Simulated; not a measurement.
System: F···C2H3N (SMILES [F-].CC#N) (charge −1).

```xyz
7

F    -0.1864   -0.0339   -2.3861
C    -0.2971   -0.2245    0.1680
C     0.6933    0.4670    0.9335
N     1.5073    1.0368    1.5286
H    -1.2922    0.1383    0.4420
H    -0.1819   -0.0873   -1.0665
H    -0.2430   -1.2963    0.3804
```

Geometry: PBE0-D4/def2-TZVPD.

Computed with RKS PBE0-D4/def2-TZVPPD.

### Predict the electron density and electron localisation function between the atoms.

F1···H6 (1.32 Å): the density falls to about 0.79 e/Å³ on the way; the ELF climbs to about 0.90 towards the hydrogen, as it does in any bond to H.
C–N (1.16 Å): the density is about 3.6 e/Å³ at the midpoint; the ELF peaks at about 0.85 between the atoms: a multiple bond.
C–C (1.43 Å): ρ is about 1.9 e/Å³ halfway; the ELF peaks at about 0.95 between the atoms, as expected for a covalent bond.

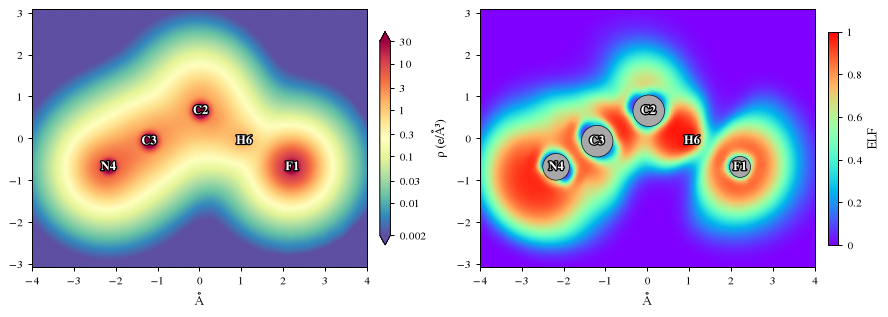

Computed electron density and electron localisation function on the plane of atoms C3, C2 and H6, in this order. Grey discs cover the atomic cores in the ELF map. 

Run time: the PBE0-D4/def2-TZVPPD run behind this (7 atoms in its input) took 1.4 s of wall time on 4 threads of Arm Neoverse V1. Launch command: `dft run in.yaml --threads 4 --pin off --events-out ev --progress --plain --max-ram 9574MiB`. The host was shared, and the program was a development build.
